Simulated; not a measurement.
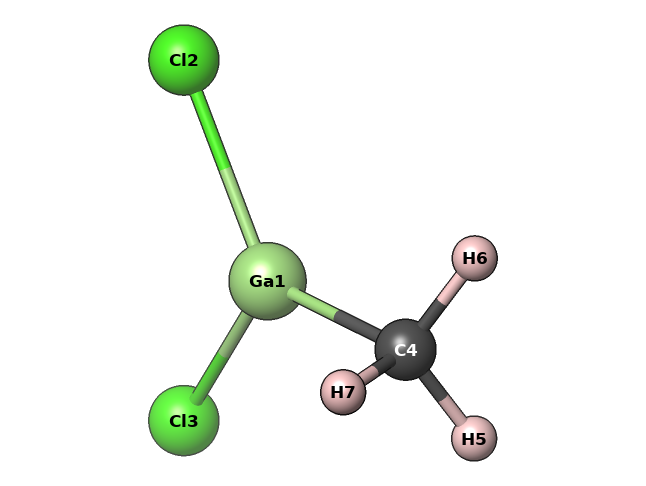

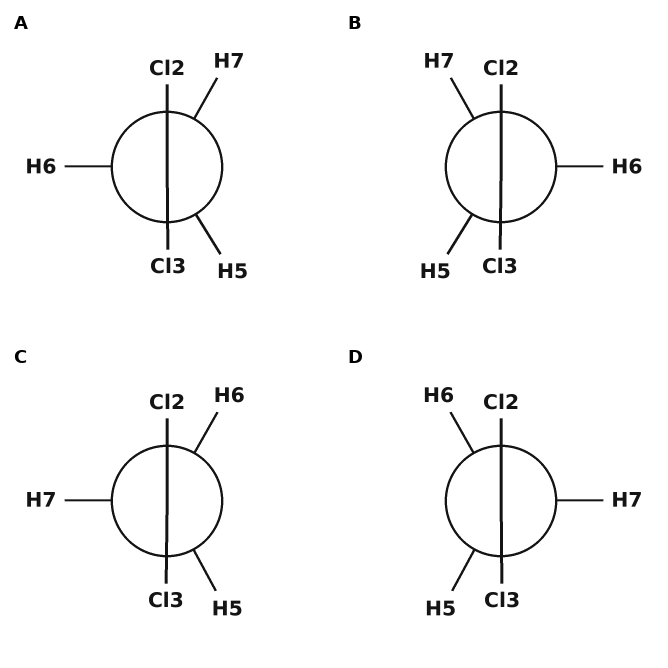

Atoms fade into the background with distance from the viewer. Bonds that would overlap in a projection are set slightly apart. Computed geometry: PBE0-D4/def2-TZVP optimisation.

Which Newman projection shows the view along Ga1–C4, with Ga1 in front?

D. The torsion angle Cl2–Ga1–C4–H5 is −151°, antiperiplanar (anti).

The PBE0-D4/def2-TZVP relaxation behind this (7 atoms in its input) took 3.6 s (wall time) on one NVIDIA H100 GPU, with 11 threads of AMD EPYC 7R13. The host was shared, and the program was a development build.
